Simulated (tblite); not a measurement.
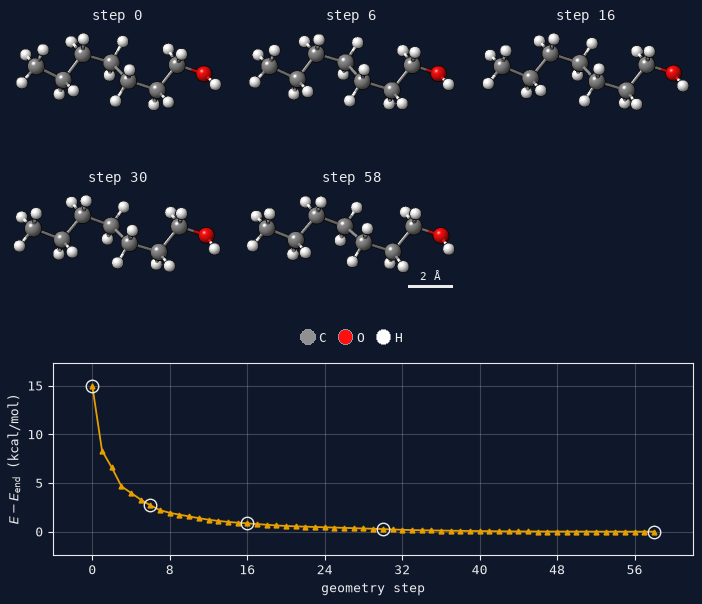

Frames of a relaxation of C7H16O, marked on the history of the run. The picture is a ball-and-stick view, seen from a free direction.

Theory: GFN2-xTB geometry optimisation, gas phase (tblite 0.8.0). 

Describe the path.

Answer. The energy falls by 15.0 kcal/mol in 58 geometry steps. The largest move after the best rigid fit is that of an H atom, 0.37 Å. Largest moves by element: H 0.37 Å, O 0.16 Å, C 0.15 Å. Some distances before and after: C–H 1.136 → 1.093 Å, C–H 1.118 → 1.088 Å, C–C 1.504 → 1.528 Å, C–H 1.071 → 1.093 Å. Among the angles between lasting bonds that change: C–C–C 104.2° → 111.5°, C–C–H 115.6° → 109.3°, H–C–H 114.0° → 107.9°. From step 0 to 6: an H atom moves most (0.13 Å), energy −12.3 kcal/mol. From step 6 to 16: an H atom moves most (0.13 Å), energy −1.84 kcal/mol. From step 16 to 30: an H atom moves most (0.15 Å), energy −0.59 kcal/mol. From step 30 to 58: an H atom moves most (0.11 Å), energy −0.26 kcal/mol.
